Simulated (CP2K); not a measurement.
# AlHBrOF (SMILES [OH][Al]([F])[Br]) at PM6

Aim: the vertical singlet–triplet gap of AlHBrOF at PM6, from 2 runs. 

Program for the calculation: CP2K 2026.2.

## (1) The system as given

AlHBrOF: 5 atoms, total charge 0, spin state singlet. SMILES: `[OH][Al]([F])[Br]`. The shape comes from GFN2-xTB, which is rough for such elements, and wasn't checked as a minimum. This is one conformer, not always the lowest.

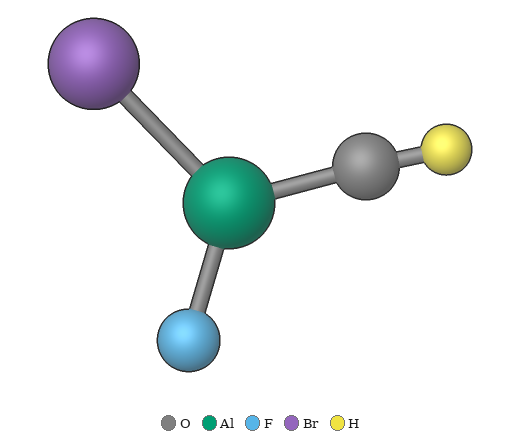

Viewed from a chosen angle; oxygen grey, aluminium teal, fluorine blue, bromine purple, hydrogen yellow.

## (2) The energy at PM6

File mol.inp:

```
&FORCE_EVAL
   METHOD QS
   &DFT
      &QS
         METHOD PM6
         EPS_DEFAULT 1.0E-10
         &SE
            &COULOMB
               CUTOFF [angstrom] 50
               RC_RANGE [angstrom] 0
            &END COULOMB
            &EXCHANGE
               CUTOFF [angstrom] 50
               RC_RANGE [angstrom] 0
            &END EXCHANGE
         &END SE
      &END QS
      &POISSON
         PERIODIC NONE
         POISSON_SOLVER ANALYTIC
      &END POISSON
      &SCF
         SCF_GUESS ATOMIC
         EPS_SCF 1.0E-06
         MAX_SCF 30
         &OT
            MINIMIZER CG
            PRECONDITIONER FULL_ALL
         &END OT
         &OUTER_SCF
            EPS_SCF 1.0E-06
            MAX_SCF 5
         &END OUTER_SCF
      &END SCF
      &PRINT
         &MOMENTS
            PERIODIC F
            REFERENCE COM
            MAX_MOMENT 1
         &END MOMENTS
         &MO_CUBES
            NLUMO 5
            NHOMO -1
            WRITE_CUBE F
         &END MO_CUBES
         &HIRSHFELD OFF
         &END HIRSHFELD
      &END PRINT
   &END DFT
   &SUBSYS
      &CELL
         ABC 11.3 11.5 9.2
         PERIODIC NONE
      &END CELL
      &COORD
         O      0.384650     1.074180     0.307760
         Al    -0.017500    -0.438930    -0.141560
         F      1.127270    -1.519850    -0.617450
         Br    -2.160360    -1.054750    -0.110000
         H      0.665940     1.939340     0.561250
      &END COORD
      &TOPOLOGY
         &CENTER_COORDINATES
         &END CENTER_COORDINATES
      &END TOPOLOGY
   &END SUBSYS
&END FORCE_EVAL

&GLOBAL
   PROJECT mol
   RUN_TYPE ENERGY
   PRINT_LEVEL MEDIUM
&END GLOBAL
```

The run is started by

```sh
$ OMP_NUM_THREADS=1 cp2k.psmp -i mol.inp > mol.out 2>&1
```

The program printed, shortened:

```text
CP2K| version string:                                       CP2K version 2026.2
[...]
 GLOBAL| Method name                                                        CP2K
[...]
 GLOBAL| Run type                                                         ENERGY
[...]
                             - Atoms:                                          5
[...]
                             - Spherical basis functions:                     27
[...]
 Number of electrons:                                                         24
[...]
     1 OT CG       0.15E+00    0.0     0.28865756       -35.5931256256 -3.56E+01
[...]
    24 OT CG       0.14E+00    0.0     0.00000091       -38.9421501990 -5.53E-11
  *** SCF run converged in    24 steps ***
  Core-core repulsion energy [eV]:                           1041.68901133281861
  Core Hamiltonian energy [eV]:                             -1796.21607170554626
  Two-electron integral energy [eV]:                         -610.28547378419557
  Electronic energy [eV]:                                   -2101.35880859764393
  Total energy [eV]:                                        -1059.66979726482555
  Atomic reference energy [eV]:                              1051.82248715239234
  Heat of formation [kcal/mol]:                              -180.96328453719849
[...]
 SE_DIPOLE| Moment [Debye]         -0.28525980      -2.14089391      -0.67052269
 SE_DIPOLE| Derivative [a.u.]       0.00000000       0.00000000       0.00000000
 *** WARNING in qs_scf_post_se.F:140 :: Printing of MO cube files not ***
 *** implemented for Semi-Empirical method.                           ***
 ENERGY| Total FORCE_EVAL ( QS ) energy [hartree]            -38.942150199006115
[...]
```

Wall time 1.1 s (1 thread of Intel Xeon 6975P-C (Granite Rapids), shared host); peak memory 0.19 GiB.

## (3) The triplet, same level

File qs.inp:

```
&GLOBAL
  PROJECT_NAME qs
  RUN_TYPE ENERGY
  PRINT_LEVEL MEDIUM
&END GLOBAL
&FORCE_EVAL
  METHOD QUICKSTEP
  &DFT
    MULTIPLICITY 3
    UKS T
    &QS
      METHOD PM6
      EPS_DEFAULT 1.0E-10
      &SE
        &COULOMB
          CUTOFF [angstrom] 50
          RC_RANGE [angstrom] 0
        &END COULOMB
        &EXCHANGE
          CUTOFF [angstrom] 50
          RC_RANGE [angstrom] 0
        &END EXCHANGE
      &END SE
    &END QS
    &POISSON
      PERIODIC NONE
      POISSON_SOLVER ANALYTIC
    &END POISSON
    &SCF
      SCF_GUESS ATOMIC
      EPS_SCF 1.0E-06
      MAX_SCF 100
      ADDED_MOS 8
      &DIAGONALIZATION
        ALGORITHM STANDARD
      &END DIAGONALIZATION
      &MIXING
        METHOD DIRECT_P_MIXING
        ALPHA 0.4
      &END MIXING
    &END SCF
    &PRINT
      &MOMENTS
        PERIODIC F
        REFERENCE COM
        MAX_MOMENT 1
      &END MOMENTS
      &MO ON
        ENERGIES T
        OCCUPATION_NUMBERS T
        NDIGITS 6
        &EACH
          QS_SCF 0
        &END EACH
        ADD_LAST NUMERIC
      &END MO
      &HIRSHFELD OFF
      &END HIRSHFELD
    &END PRINT
  &END DFT
  &SUBSYS
    &CELL
      ABC 11.3 11.5 9.2
      PERIODIC NONE
    &END CELL
    &COORD
      O      0.384650     1.074180     0.307760
      Al    -0.017500    -0.438930    -0.141560
      F      1.127270    -1.519850    -0.617450
      Br    -2.160360    -1.054750    -0.110000
      H      0.665940     1.939340     0.561250
    &END COORD
    &TOPOLOGY
      &CENTER_COORDINATES
      &END CENTER_COORDINATES
    &END TOPOLOGY
  &END SUBSYS
&END FORCE_EVAL
```

The run is started by

```sh
$ OMP_NUM_THREADS=1 cp2k.psmp qs.inp > qs.out
```

The program printed, shortened:

```text
CP2K| version string:                                       CP2K version 2026.2
[...]
 GLOBAL| Method name                                                        CP2K
[...]
 GLOBAL| Run type                                                         ENERGY
[...]
                             - Atoms:                                          5
[...]
                             - Spherical basis functions:                     27
[...]
 Number of electrons:                                                         13
[...]
     1 P_Mix/Diag. 0.40E+00    0.0     0.72777487       -35.3450617952 -3.53E+01
[...]
    30 DIIS/Diag.  0.84E-06    0.0     0.00000034       -38.7414718650 -3.62E-12
  *** SCF run converged in    30 steps ***
  Core-core repulsion energy [eV]:                           1041.68901133281861
  Core Hamiltonian energy [eV]:                             -1775.90892035694537
  Two-electron integral energy [eV]:                         -639.97830612649454
  Electronic energy [eV]:                                   -2095.89807342019230
  Total energy [eV]:                                        -1054.20906208737415
  Atomic reference energy [eV]:                              1051.82248715239234
  Heat of formation [kcal/mol]:                               -55.03572980303147
[...]
 SE_DIPOLE| Moment [Debye]          4.90876317      -0.50380144      -0.70204153
 SE_DIPOLE| Derivative [a.u.]       0.00000000       0.00000000       0.00000000
 ENERGY| Total FORCE_EVAL ( QS ) energy [hartree]            -38.741471865032459
[...]
```

It took 0.93 s on 1 thread of Intel Xeon 6975P-C (Granite Rapids), shared host; peak memory 0.19 GiB.

## (4) Summary of results

Level: PM6.

| quantity | value |
| --- | --- |
| singlet: total energy | -38.94215 Eh |
| singlet: dipole moment | 2.26 D |
| singlet: heat of formation | -181.0 kcal/mol |
| triplet: total energy | -38.74147 Eh |
| triplet: dipole moment | 4.98 D |
| triplet: HOMO energy (highest over α and β) | -5.57 eV |
| triplet: LUMO energy (lowest over α and β) | -4.80 eV |
| triplet: heat of formation | -55.0 kcal/mol |
| vertical energy of the triplet above the singlet | 5.461 eV |

In words: At this shape the triplet lies 5.46 eV (527 kJ/mol) above the singlet. Mulliken charges (singlet) run from -0.79 on O1 to +1.08 on Al2.
